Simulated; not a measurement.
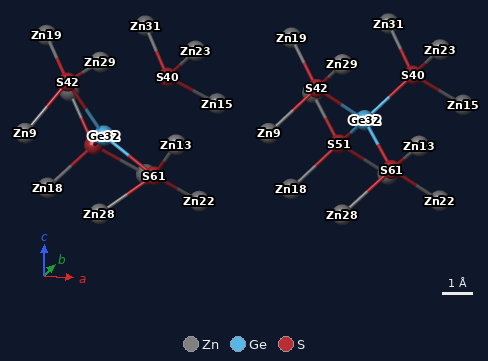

Two geometries of a defect cell of composition Zn$_{31}$GeS$_{32}$ (cell charge −1), drawn at one scale. One is the start of a relaxation, the other its converged end. The picture is a ball-and-stick view of the atoms within 4.2 Å of the atom that moves most (axes of the cell of the calculation (origin shifted)), seen slightly off an axis.

These are results of DFT, PBEsol, PAW, plane waves, not measurements. Settings: plane-wave cutoff 420 eV; k-point mesh 1 × 1 × 1; mesh shifted by (0.25, 0.25, 0.25); collinear spin; atoms relaxed in a fixed cell; force threshold 0.03 eV/Å; at most 80 steps.

Which one is relaxed?

Answer. The left one is the relaxed one. The atoms of the start lie slightly off their symmetric places, so part of the fall in energy undoes that. The energy falls by 1.618 eV per cell of the calculation in 8 geometry steps. The largest force component goes from 1.6 to 0.0066 eV/Å. The Ge atom moves most: 0.80 Å along [−1 −1 −1]. By element the largest moves are Ge 0.80 Å, S 0.36 Å, Zn 0.13 Å. The cell doesn't change. Some distances before and after: Ge–S 2.323 → 3.037 Å, Ge–S 2.279 → 2.524 Å, Ge–S 2.316 → 2.524 Å, S–Zn 2.346 → 2.275 Å. Bonds break, among them: Ge–S (2.32 → 3.04 Å). Bond angles that change, for instance: Zn–S–Ge 107.8° → 79.9°, S–Ge–S 110.2° → 119.9°, S–Ge–S 111.0° → 119.9°.

Limits of the set-up: the cell is charged, on a uniform background, and energies carry no finite-size correction.

The PBEsol relaxation behind this (64 atoms in its input) took 16 s (wall time) on one NVIDIA GB300 GPU, with 8 threads of Arm Neoverse V2. Command: `dft run in.yaml --threads 8 --pin off --max-ram 118750MiB --runs-dir r --events-out ev --progress --plain --backend cuda --devices 0,`. The host was shared, and the program was a development build.
